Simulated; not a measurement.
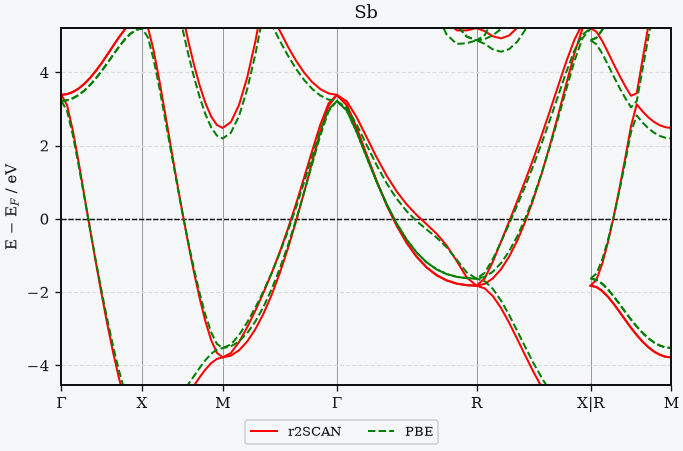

Band structures of Sb, space group Pm-3m, 1 atom in the cell, by two methods on the same cell. Each is counted from its own Fermi level.

What changes from one method to the other?

Both give a metal. The 3 bands that come within 1 eV of the Fermi level differ by 0.19 eV on average and by 0.39 eV at most (between M and Γ).

Settings. r2SCAN: DFT r2SCAN, scalar-relativistic, plane waves, PAW, no spin polarisation, 18×18×18 k mesh, 500 eV cutoff. PBE: DFT PBE, scalar-relativistic, plane waves, PAW, no spin polarisation, 18×18×18 k mesh, 420 eV cutoff, Gaussian smearing of 0.1 eV.

The structure is an invented one, so it need not be a known or stable phase.

Time and hardware: of two timed runs behind this, the shorter took 64 s of wall time and the longer 1.7 min, on one thread of Intel Xeon at 2.5 GHz (Skylake/Cascade Lake). The hosts were shared, so the times are rough. The program was a development build.
